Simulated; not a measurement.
# La on the Ir(111) surface

La atoms on one face of an Ir(111) slab of four planes, one for every nine atoms of the outermost plane. The atoms were relaxed with PBE. Deeper planes are drawn paler.

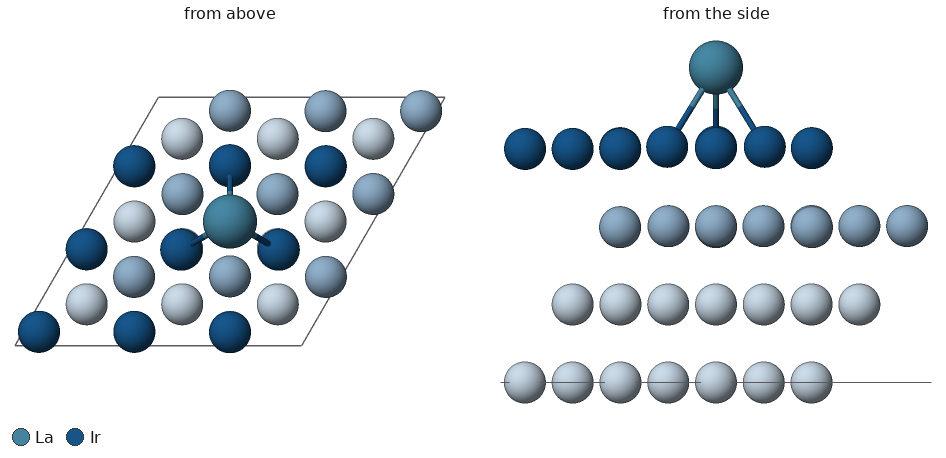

Each La sits in a hollow between three atoms, 2.28 Å above the outermost plane of Ir, with La–Ir distances of 2.76 Å. No atom of the second plane lies below it, which makes it the fcc hollow. Whether another site would be lower in energy isn't told by this run.

The run (relaxation of atoms, PBE, LaIr36, 37 atoms, k-mesh 4×4×1, cutoff 420 eV) took 25 min on 4 threads of Arm Neoverse V1, shared host.
